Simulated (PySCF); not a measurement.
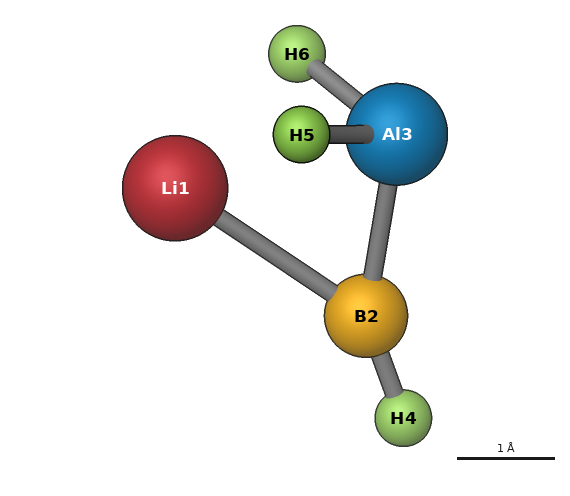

Orthographic view with a scale bar. Computed geometry: PBE0-D4/def2-TZVP optimisation. No frequency run is at hand to confirm it as a minimum.

Give an XYZ file in the frame of the picture: x to the right, y up, z towards the viewer, origin at the mean of the atomic positions.

```xyz
6
AlBH3Li
Li  -1.54   0.20   0.10
B    0.44  -1.12  -0.42
Al   0.76   0.76   0.26
H    0.83  -2.18  -0.81
H   -0.22   0.76   1.59
H   -0.27   1.59  -0.73
```

Timing: the PBE0-D4/def2-TZVP run behind this (6 atoms in its input) took 26 s (wall time) on 2 threads of AMD EPYC 9B45. The host was shared with other jobs.
